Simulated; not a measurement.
## Run report: C$_{4}$H$_{13}$NO$_{2}$Si, molecular dynamics (part 1 of 2)

The run: molecular dynamics of C$_{4}$H$_{13}$NO$_{2}$Si. Method and program: RHF/6-31G*.

It belongs to a series of runs on one base structure; here: dynamics from the last frame of an earlier run. Figures and captions count atoms from 1; the log counts them from 0 in places.

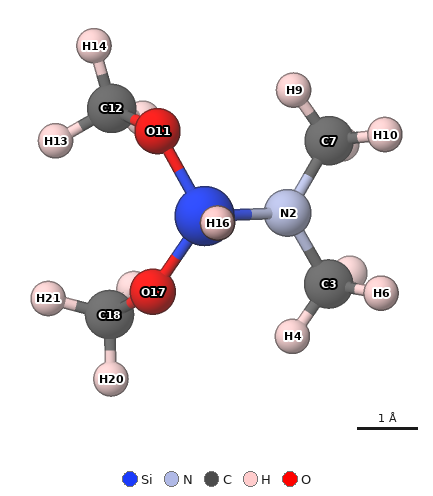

Fig. 1: The structure as given in the input (ball-and-stick view, seen at a tilt; atoms are numbered from 1 in the order of the input). Bond lengths as drawn: C–H 1.07 to 1.11 Å, C–N 1.45 to 1.46 Å, C–O 1.41 Å, H–Si 1.44 Å, N–Si 1.74 Å and O–Si 1.59 to 1.65 Å.

## Input
```yaml
crystal:
  periodic: [false, false, false]
  atoms:
    - { symbol: Si, position_ang: [-0.215895, 0.070845, 0.088663] }
    - { symbol: "N", position_ang: [0.023924, 0.080323, 1.813525] }
    - { symbol: C, position_ang: [-1.066447, -0.118653, 2.745345] }
    - { symbol: H, position_ang: [-1.910604, -0.614311, 2.300042] }
    - { symbol: H, position_ang: [-0.661246, -0.664864, 3.595718] }
    - { symbol: H, position_ang: [-1.403407, 0.833402, 3.132243] }
    - { symbol: C, position_ang: [1.263724, 0.455591, 2.477555] }
    - { symbol: H, position_ang: [1.457833, -0.267407, 3.264975] }
    - { symbol: H, position_ang: [2.051158, 0.510592, 1.745551] }
    - { symbol: H, position_ang: [1.19848, 1.419531, 2.939691] }
    - { symbol: O, position_ang: [1.249592, -0.207486, -0.605907] }
    - { symbol: C, position_ang: [1.924229, -1.440122, -0.636911] }
    - { symbol: H, position_ang: [1.449925, -2.142766, -1.326146] }
    - { symbol: H, position_ang: [2.927339, -1.266459, -1.072526] }
    - { symbol: H, position_ang: [1.971446, -1.919401, 0.351287] }
    - { symbol: H, position_ang: [-0.683416, 1.282815, -0.535007] }
    - { symbol: O, position_ang: [-1.318824, -1.018868, -0.269772] }
    - { symbol: C, position_ang: [-1.381726, -2.419612, -0.170688] }
    - { symbol: H, position_ang: [-0.756266, -2.792902, 0.638176] }
    - { symbol: H, position_ang: [-2.414508, -2.711585, 0.008711] }
    - { symbol: H, position_ang: [-1.102218, -2.863603, -1.108812] }
basis:
  gaussian: { orbitals: "6-31G*" }
hamiltonian:
  xc: hf
md:
  timestep: 0.5
  n_steps: 100
  ensemble: nve
  temperature: 2000.0
  initial_velocities: maxwell_boltzmann
  seed: 48828
```

Hardware: 4 threads of Arm Neoverse V2, 24 GiB of memory available, shared host.

Command:
```bash
dft run input.yaml --threads 4 --pin off --max-ram 5120MiB --backend cpu --events-out ev --progress --plain --runs-dir out
```

## Output
```
Engine: dft, aarch64-unknown-linux-gnu
Functional definition: HF
  exchange = exact_x
  correlation = 0
1720 factors; integrals over basis functions are off by at most 3.7e-4 eV
mean field evaluation 1: about -17742.4665 eV, gradient 4.7e1 eV
mean field evaluation 2: about -17742.6243 eV, gradient 4.7e1 eV
mean field evaluation 4: about -17747.3532 eV, gradient 5.0e0 eV
mean field evaluation 8: about -17747.4159 eV, gradient 1.9e-1 eV
mean field -17747.41596458 eV, -652.2055070677 hartree, gradient 2.8e-5 eV, S^2 0.000000; 0 other end points of the search recorded, 0 dependent functions left out
the calculation of the forces begins
reference -17747.41596458 eV, -652.2055070677 hartree; 37, 37 occupied and 113, 113 virtual orbitals, 1720 factors
md step     0: t =     0.00 fs  T =  2000.0 K  F+E_penalty+E_count = -17747.41596458 eV  E_kin = 4.911880 eV  conserved = -17742.50408462 eV  (34 SCF iters)
these checks for a lower state are left out or cut short: starts, cluster_reference, orbital_swaps, neighbouring_geometries, increment
1720 factors; integrals over basis functions are off by at most 3.7e-4 eV
mean field evaluation 16: about -17747.3720 eV, gradient 3.3e-4 eV
mean field -17747.37201902 eV, -652.2038920983 hartree, gradient 1.8e-5 eV, S^2 0.000000; 0 other end points of the search recorded, 0 dependent functions left out
the calculation of the forces begins
reference -17747.37201902 eV, -652.2038920983 hartree; 37, 37 occupied and 113, 113 virtual orbitals, 1720 factors
md step     1: t =     0.50 fs  T =  1983.4 K  F+E_penalty+E_count = -17747.37201902 eV  E_kin = 4.871028 eV  conserved = -17742.50099055 eV  (32 SCF iters)
[... from here on the SCF iterations and repeated set-up lines of each step are left out, up to the last step ...]
md step     2: t =     1.00 fs  T =  1876.5 K  F+E_penalty+E_count = -17747.10443414 eV  E_kin = 4.608693 eV  conserved = -17742.49574092 eV  (32 SCF iters)
md step     3: t =     1.50 fs  T =  1711.1 K  F+E_penalty+E_count = -17746.69186683 eV  E_kin = 4.202286 eV  conserved = -17742.48958107 eV  (33 SCF iters)
md step     4: t =     2.00 fs  T =  1525.1 K  F+E_penalty+E_count = -17746.22940427 eV  E_kin = 3.745475 eV  conserved = -17742.48392929 eV  (33 SCF iters)
md step     5: t =     2.50 fs  T =  1353.6 K  F+E_penalty+E_count = -17745.80478940 eV  E_kin = 3.324383 eV  conserved = -17742.48040654 eV  (32 SCF iters)
md step     6: t =     3.00 fs  T =  1218.9 K  F+E_penalty+E_count = -17745.47338679 eV  E_kin = 2.993633 eV  conserved = -17742.47975395 eV  (32 SCF iters)
md step     7: t =     3.50 fs  T =  1126.1 K  F+E_penalty+E_count = -17745.24680079 eV  E_kin = 2.765627 eV  conserved = -17742.48117338 eV  (33 SCF iters)
md step     8: t =     4.00 fs  T =  1067.2 K  F+E_penalty+E_count = -17745.10403897 eV  E_kin = 2.620977 eV  conserved = -17742.48306239 eV  (33 SCF iters)
md step     9: t =     4.50 fs  T =  1030.5 K  F+E_penalty+E_count = -17745.01508817 eV  E_kin = 2.530851 eV  conserved = -17742.48423675 eV  (33 SCF iters)
md step    10: t =     5.00 fs  T =  1007.7 K  F+E_penalty+E_count = -17744.95935267 eV  E_kin = 2.474883 eV  conserved = -17742.48447010 eV  (33 SCF iters)
md step    11: t =     5.50 fs  T =   996.0 K  F+E_penalty+E_count = -17744.93034115 eV  E_kin = 2.446073 eV  conserved = -17742.48426836 eV  (33 SCF iters)
md step    12: t =     6.00 fs  T =   995.4 K  F+E_penalty+E_count = -17744.92915965 eV  E_kin = 2.444758 eV  conserved = -17742.48440129 eV  (32 SCF iters)
md step    13: t =     6.50 fs  T =  1005.0 K  F+E_penalty+E_count = -17744.95365961 eV  E_kin = 2.468135 eV  conserved = -17742.48552459 eV  (33 SCF iters)
md step    14: t =     7.00 fs  T =  1018.6 K  F+E_penalty+E_count = -17744.98936243 eV  E_kin = 2.501523 eV  conserved = -17742.48783932 eV  (33 SCF iters)
md step    15: t =     7.50 fs  T =  1025.1 K  F+E_penalty+E_count = -17745.00798281 eV  E_kin = 2.517482 eV  conserved = -17742.49050128 eV  (33 SCF iters)
md step    16: t =     8.00 fs  T =  1014.4 K  F+E_penalty+E_count = -17744.98229782 eV  E_kin = 2.491378 eV  conserved = -17742.49091948 eV  (33 SCF iters)
md step    17: t =     8.50 fs  T =   993.1 K  F+E_penalty+E_count = -17744.92474979 eV  E_kin = 2.438898 eV  conserved = -17742.48585170 eV  (33 SCF iters)
md step    18: t =     9.00 fs  T =   997.7 K  F+E_penalty+E_count = -17744.92724707 eV  E_kin = 2.450201 eV  conserved = -17742.47704600 eV  (33 SCF iters)
md step    19: t =     9.50 fs  T =  1078.3 K  F+E_penalty+E_count = -17745.12311883 eV  E_kin = 2.648335 eV  conserved = -17742.47478353 eV  (33 SCF iters)
md step    20: t =    10.00 fs  T =  1244.5 K  F+E_penalty+E_count = -17745.54147702 eV  E_kin = 3.056510 eV  conserved = -17742.48496709 eV  (37 SCF iters)
md step    21: t =    10.50 fs  T =  1438.5 K  F+E_penalty+E_count = -17746.03116134 eV  E_kin = 3.532944 eV  conserved = -17742.49821744 eV  (33 SCF iters)
md step    22: t =    11.00 fs  T =  1581.3 K  F+E_penalty+E_count = -17746.38773118 eV  E_kin = 3.883666 eV  conserved = -17742.50406509 eV  (33 SCF iters)
md step    23: t =    11.50 fs  T =  1630.6 K  F+E_penalty+E_count = -17746.50636031 eV  E_kin = 4.004571 eV  conserved = -17742.50178886 eV  (33 SCF iters)
md step    24: t =    12.00 fs  T =  1592.1 K  F+E_penalty+E_count = -17746.40552558 eV  E_kin = 3.910040 eV  conserved = -17742.49548527 eV  (33 SCF iters)
md step    25: t =    12.50 fs  T =  1499.6 K  F+E_penalty+E_count = -17746.17192093 eV  E_kin = 3.683000 eV  conserved = -17742.48892112 eV  (33 SCF iters)
md step    26: t =    13.00 fs  T =  1391.6 K  F+E_penalty+E_count = -17745.90215225 eV  E_kin = 3.417729 eV  conserved = -17742.48442315 eV  (33 SCF iters)
md step    27: t =    13.50 fs  T =  1295.6 K  F+E_penalty+E_count = -17745.66476330 eV  E_kin = 3.182002 eV  conserved = -17742.48276107 eV  (33 SCF iters)
md step    28: t =    14.00 fs  T =  1222.9 K  F+E_penalty+E_count = -17745.48654797 eV  E_kin = 3.003310 eV  conserved = -17742.48323759 eV  (33 SCF iters)
md step    29: t =    14.50 fs  T =  1171.5 K  F+E_penalty+E_count = -17745.36145507 eV  E_kin = 2.877014 eV  conserved = -17742.48444068 eV  (33 SCF iters)
md step    30: t =    15.00 fs  T =  1134.3 K  F+E_penalty+E_count = -17745.27099189 eV  E_kin = 2.785740 eV  conserved = -17742.48525158 eV  (33 SCF iters)
md step    31: t =    15.50 fs  T =  1105.9 K  F+E_penalty+E_count = -17745.20130924 eV  E_kin = 2.715958 eV  conserved = -17742.48535116 eV  (33 SCF iters)
md step    32: t =    16.00 fs  T =  1084.6 K  F+E_penalty+E_count = -17745.14891862 eV  E_kin = 2.663822 eV  conserved = -17742.48509700 eV  (33 SCF iters)
md step    33: t =    16.50 fs  T =  1071.3 K  F+E_penalty+E_count = -17745.11618611 eV  E_kin = 2.631035 eV  conserved = -17742.48515124 eV  (33 SCF iters)
md step    34: t =    17.00 fs  T =  1065.1 K  F+E_penalty+E_count = -17745.10196331 eV  E_kin = 2.615789 eV  conserved = -17742.48617406 eV  (33 SCF iters)
md step    35: t =    17.50 fs  T =  1060.2 K  F+E_penalty+E_count = -17745.09227391 eV  E_kin = 2.603699 eV  conserved = -17742.48857509 eV  (33 SCF iters)
md step    36: t =    18.00 fs  T =  1043.8 K  F+E_penalty+E_count = -17745.05557206 eV  E_kin = 2.563582 eV  conserved = -17742.49198958 eV  (33 SCF iters)
md step    37: t =    18.50 fs  T =  1000.3 K  F+E_penalty+E_count = -17744.95098316 eV  E_kin = 2.456741 eV  conserved = -17742.49424213 eV  (33 SCF iters)
md step    38: t =    19.00 fs  T =   925.1 K  F+E_penalty+E_count = -17744.76317349 eV  E_kin = 2.272096 eV  conserved = -17742.49107727 eV  (33 SCF iters)
md step    39: t =    19.50 fs  T =   846.7 K  F+E_penalty+E_count = -17744.56042701 eV  E_kin = 2.079561 eV  conserved = -17742.48086563 eV  (33 SCF iters)
md step    40: t =    20.00 fs  T =   826.4 K  F+E_penalty+E_count = -17744.50247368 eV  E_kin = 2.029549 eV  conserved = -17742.47292510 eV  (33 SCF iters)
md step    41: t =    20.50 fs  T =   904.6 K  F+E_penalty+E_count = -17744.70099798 eV  E_kin = 2.221741 eV  conserved = -17742.47925677 eV  (33 SCF iters)
md step    42: t =    21.00 fs  T =  1046.1 K  F+E_penalty+E_count = -17745.06275716 eV  E_kin = 2.569058 eV  conserved = -17742.49369929 eV  (33 SCF iters)
md step    43: t =    21.50 fs  T =  1168.6 K  F+E_penalty+E_count = -17745.37181567 eV  E_kin = 2.870020 eV  conserved = -17742.50179527 eV  (36 SCF iters)
md step    44: t =    22.00 fs  T =  1217.5 K  F+E_penalty+E_count = -17745.49045367 eV  E_kin = 2.990109 eV  conserved = -17742.50034462 eV  (33 SCF iters)
md step    45: t =    22.50 fs  T =  1191.6 K  F+E_penalty+E_count = -17745.42064124 eV  E_kin = 2.926570 eV  conserved = -17742.49407084 eV  (33 SCF iters)
md step    46: t =    23.00 fs  T =  1122.6 K  F+E_penalty+E_count = -17745.24469771 eV  E_kin = 2.757118 eV  conserved = -17742.48757996 eV  (34 SCF iters)
md step    47: t =    23.50 fs  T =  1047.3 K  F+E_penalty+E_count = -17745.05560874 eV  E_kin = 2.572224 eV  conserved = -17742.48338462 eV  (33 SCF iters)
md step    48: t =    24.00 fs  T =   990.9 K  F+E_penalty+E_count = -17744.91579266 eV  E_kin = 2.433702 eV  conserved = -17742.48209074 eV  (33 SCF iters)
md step    49: t =    24.50 fs  T =   962.0 K  F+E_penalty+E_count = -17744.84547228 eV  E_kin = 2.362687 eV  conserved = -17742.48278529 eV  (33 SCF iters)
md step    50: t =    25.00 fs  T =   957.1 K  F+E_penalty+E_count = -17744.83462615 eV  E_kin = 2.350663 eV  conserved = -17742.48396357 eV  (33 SCF iters)
md step    51: t =    25.50 fs  T =   969.1 K  F+E_penalty+E_count = -17744.86470393 eV  E_kin = 2.380120 eV  conserved = -17742.48458355 eV  (33 SCF iters)
md step    52: t =    26.00 fs  T =   993.6 K  F+E_penalty+E_count = -17744.92457460 eV  E_kin = 2.440122 eV  conserved = -17742.48445280 eV  (33 SCF iters)
md step    53: t =    26.50 fs  T =  1030.3 K  F+E_penalty+E_count = -17745.01427152 eV  E_kin = 2.530315 eV  conserved = -17742.48395664 eV  (33 SCF iters)
md step    54: t =    27.00 fs  T =  1081.5 K  F+E_penalty+E_count = -17745.13976186 eV  E_kin = 2.656111 eV  conserved = -17742.48365079 eV  (33 SCF iters)
md step    55: t =    27.50 fs  T =  1148.5 K  F+E_penalty+E_count = -17745.30461376 eV  E_kin = 2.820556 eV  conserved = -17742.48405743 eV  (33 SCF iters)
md step    56: t =    28.00 fs  T =  1228.2 K  F+E_penalty+E_count = -17745.50193694 eV  E_kin = 3.016287 eV  conserved = -17742.48564976 eV  (33 SCF iters)
md step    57: t =    28.50 fs  T =  1310.5 K  F+E_penalty+E_count = -17745.70740028 eV  E_kin = 3.218605 eV  conserved = -17742.48879535 eV  (33 SCF iters)
md step    58: t =    29.00 fs  T =  1376.9 K  F+E_penalty+E_count = -17745.87495093 eV  E_kin = 3.381632 eV  conserved = -17742.49331921 eV  (33 SCF iters)
md step    59: t =    29.50 fs  T =  1402.6 K  F+E_penalty+E_count = -17745.94227076 eV  E_kin = 3.444752 eV  conserved = -17742.49751895 eV  (32 SCF iters)
md step    60: t =    30.00 fs  T =  1368.9 K  F+E_penalty+E_count = -17745.85948850 eV  E_kin = 3.361969 eV  conserved = -17742.49751912 eV  (33 SCF iters)
md step    61: t =    30.50 fs  T =  1284.7 K  F+E_penalty+E_count = -17745.64529876 eV  E_kin = 3.155129 eV  conserved = -17742.49016943 eV  (33 SCF iters)
md step    62: t =    31.00 fs  T =  1197.7 K  F+E_penalty+E_count = -17745.42186059 eV  E_kin = 2.941373 eV  conserved = -17742.48048792 eV  (33 SCF iters)
md step    63: t =    31.50 fs  T =  1161.8 K  F+E_penalty+E_count = -17745.33329676 eV  E_kin = 2.853406 eV  conserved = -17742.47989118 eV  (32 SCF iters)
md step    64: t =    32.00 fs  T =  1181.7 K  F+E_penalty+E_count = -17745.39088448 eV  E_kin = 2.902260 eV  conserved = -17742.48862416 eV  (33 SCF iters)
md step    65: t =    32.50 fs  T =  1210.8 K  F+E_penalty+E_count = -17745.46917631 eV  E_kin = 2.973752 eV  conserved = -17742.49542464 eV  (36 SCF iters)
md step    66: t =    33.00 fs  T =  1206.2 K  F+E_penalty+E_count = -17745.45749397 eV  E_kin = 2.962365 eV  conserved = -17742.49512867 eV  (33 SCF iters)
md step    67: t =    33.50 fs  T =  1161.2 K  F+E_penalty+E_count = -17745.34272591 eV  E_kin = 2.851770 eV  conserved = -17742.49095567 eV  (32 SCF iters)
md step    68: t =    34.00 fs  T =  1093.9 K  F+E_penalty+E_count = -17745.17362635 eV  E_kin = 2.686584 eV  conserved = -17742.48704239 eV  (33 SCF iters)
md step    69: t =    34.50 fs  T =  1024.8 K  F+E_penalty+E_count = -17745.00184078 eV  E_kin = 2.516806 eV  conserved = -17742.48503482 eV  (33 SCF iters)
md step    70: t =    35.00 fs  T =   965.2 K  F+E_penalty+E_count = -17744.85487341 eV  E_kin = 2.370359 eV  conserved = -17742.48451472 eV  (32 SCF iters)
md step    71: t =    35.50 fs  T =   918.3 K  F+E_penalty+E_count = -17744.73962597 eV  E_kin = 2.255216 eV  conserved = -17742.48441034 eV  (32 SCF iters)
md step    72: t =    36.00 fs  T =   884.8 K  F+E_penalty+E_count = -17744.65701178 eV  E_kin = 2.172988 eV  conserved = -17742.48402352 eV  (32 SCF iters)
md step    73: t =    36.50 fs  T =   866.9 K  F+E_penalty+E_count = -17744.61224647 eV  E_kin = 2.128976 eV  conserved = -17742.48327078 eV  (33 SCF iters)
md step    74: t =    37.00 fs  T =   868.9 K  F+E_penalty+E_count = -17744.61640290 eV  E_kin = 2.133975 eV  conserved = -17742.48242744 eV  (33 SCF iters)
md step    75: t =    37.50 fs  T =   896.0 K  F+E_penalty+E_count = -17744.68241351 eV  E_kin = 2.200589 eV  conserved = -17742.48182404 eV  (33 SCF iters)
md step    76: t =    38.00 fs  T =   952.0 K  F+E_penalty+E_count = -17744.81989523 eV  E_kin = 2.338166 eV  conserved = -17742.48172964 eV  (33 SCF iters)
md step    77: t =    38.50 fs  T =  1037.6 K  F+E_penalty+E_count = -17745.03067841 eV  E_kin = 2.548251 eV  conserved = -17742.48242719 eV  (33 SCF iters)
md step    78: t =    39.00 fs  T =  1148.2 K  F+E_penalty+E_count = -17745.30420903 eV  E_kin = 2.819866 eV  conserved = -17742.48434290 eV  (33 SCF iters)
md step    79: t =    39.50 fs  T =  1271.7 K  F+E_penalty+E_count = -17745.61128569 eV  E_kin = 3.123269 eV  conserved = -17742.48801692 eV  (33 SCF iters)
md step    80: t =    40.00 fs  T =  1385.9 K  F+E_penalty+E_count = -17745.89722801 eV  E_kin = 3.403616 eV  conserved = -17742.49361226 eV  (33 SCF iters)
md step    81: t =    40.50 fs  T =  1458.7 K  F+E_penalty+E_count = -17746.08236482 eV  E_kin = 3.582581 eV  conserved = -17742.49978364 eV  (32 SCF iters)
md step    82: t =    41.00 fs  T =  1459.2 K  F+E_penalty+E_count = -17746.08622389 eV  E_kin = 3.583752 eV  conserved = -17742.50247181 eV  (32 SCF iters)
md step    83: t =    41.50 fs  T =  1381.2 K  F+E_penalty+E_count = -17745.88874105 eV  E_kin = 3.392138 eV  conserved = -17742.49660281 eV  (33 SCF iters)
md step    84: t =    42.00 fs  T =  1266.5 K  F+E_penalty+E_count = -17745.59475505 eV  E_kin = 3.110496 eV  conserved = -17742.48425885 eV  (32 SCF iters)
md step    85: t =    42.50 fs  T =  1185.0 K  F+E_penalty+E_count = -17745.38906076 eV  E_kin = 2.910403 eV  conserved = -17742.47865739 eV  (32 SCF iters)
md step    86: t =    43.00 fs  T =  1167.4 K  F+E_penalty+E_count = -17745.35296695 eV  E_kin = 2.867089 eV  conserved = -17742.48587840 eV  (33 SCF iters)
md step    87: t =    43.50 fs  T =  1176.6 K  F+E_penalty+E_count = -17745.38436200 eV  E_kin = 2.889689 eV  conserved = -17742.49467342 eV  (33 SCF iters)
md step    88: t =    44.00 fs  T =  1159.8 K  F+E_penalty+E_count = -17745.34470533 eV  E_kin = 2.848390 eV  conserved = -17742.49631565 eV  (35 SCF iters)
md step    89: t =    44.50 fs  T =  1097.8 K  F+E_penalty+E_count = -17745.18900280 eV  E_kin = 2.696143 eV  conserved = -17742.49286022 eV  (32 SCF iters)
md step    90: t =    45.00 fs  T =  1002.7 K  F+E_penalty+E_count = -17744.95127957 eV  E_kin = 2.462627 eV  conserved = -17742.48865296 eV  (32 SCF iters)
md step    91: t =    45.50 fs  T =   895.6 K  F+E_penalty+E_count = -17744.68505559 eV  E_kin = 2.199531 eV  conserved = -17742.48552445 eV  (33 SCF iters)
md step    92: t =    46.00 fs  T =   793.9 K  F+E_penalty+E_count = -17744.43322170 eV  E_kin = 1.949782 eV  conserved = -17742.48344012 eV  (33 SCF iters)
md step    93: t =    46.50 fs  T =   709.9 K  F+E_penalty+E_count = -17744.22540356 eV  E_kin = 1.743440 eV  conserved = -17742.48196356 eV  (33 SCF iters)
md step    94: t =    47.00 fs  T =   652.3 K  F+E_penalty+E_count = -17744.08298217 eV  E_kin = 1.602102 eV  conserved = -17742.48088056 eV  (33 SCF iters)
md step    95: t =    47.50 fs  T =   627.7 K  F+E_penalty+E_count = -17744.02186048 eV  E_kin = 1.541680 eV  conserved = -17742.48018011 eV  (33 SCF iters)
md step    96: t =    48.00 fs  T =   640.3 K  F+E_penalty+E_count = -17744.05247006 eV  E_kin = 1.572596 eV  conserved = -17742.47987367 eV  (33 SCF iters)
md step    97: t =    48.50 fs  T =   692.0 K  F+E_penalty+E_count = -17744.17933996 eV  E_kin = 1.699403 eV  conserved = -17742.47993686 eV  (32 SCF iters)
md step    98: t =    49.00 fs  T =   782.0 K  F+E_penalty+E_count = -17744.40106851 eV  E_kin = 1.920637 eV  conserved = -17742.48043116 eV  (32 SCF iters)
md step    99: t =    49.50 fs  T =   906.9 K  F+E_penalty+E_count = -17744.70900927 eV  E_kin = 2.227307 eV  conserved = -17742.48170252 eV  (32 SCF iters)
these checks for a lower state are left out or cut short: starts, cluster_reference, orbital_swaps, neighbouring_geometries, increment
1720 factors; integrals over basis functions are off by at most 4.4e-4 eV
mean field evaluation 768: about -17745.0821 eV, gradient 1.7e-5 eV
mean field -17745.08211717 eV, -652.1197397573 hartree, gradient 1.7e-5 eV, S^2 0.000000; 0 other end points of the search recorded, 0 dependent functions left out
the calculation of the forces begins
reference -17745.08211717 eV, -652.1197397573 hartree; 37, 37 occupied and 113, 113 virtual orbitals, 1720 factors
1720 factors; integrals over basis functions are off by at most 4.4e-4 eV
mean field -17745.08211717 eV, -652.1197397573 hartree, gradient 1.7e-5 eV, S^2 0.000000; 1 other end points of the search recorded, 0 dependent functions left out
the calculation of the forces begins
reference -17745.08211717 eV, -652.1197397573 hartree; 37, 37 occupied and 113, 113 virtual orbitals, 1720 factors
md step   100: t =    50.00 fs  T =  1057.7 K  F+E_penalty+E_count = -17745.08211717 eV  E_kin = 2.597720 eV  conserved = -17742.48439719 eV  (36 SCF iters)
```

Cost: the run behind this (21 atoms in its input) took 4.1 min of wall time on 4 threads of Arm Neoverse V2. The machine was shared, and the program was a development build.
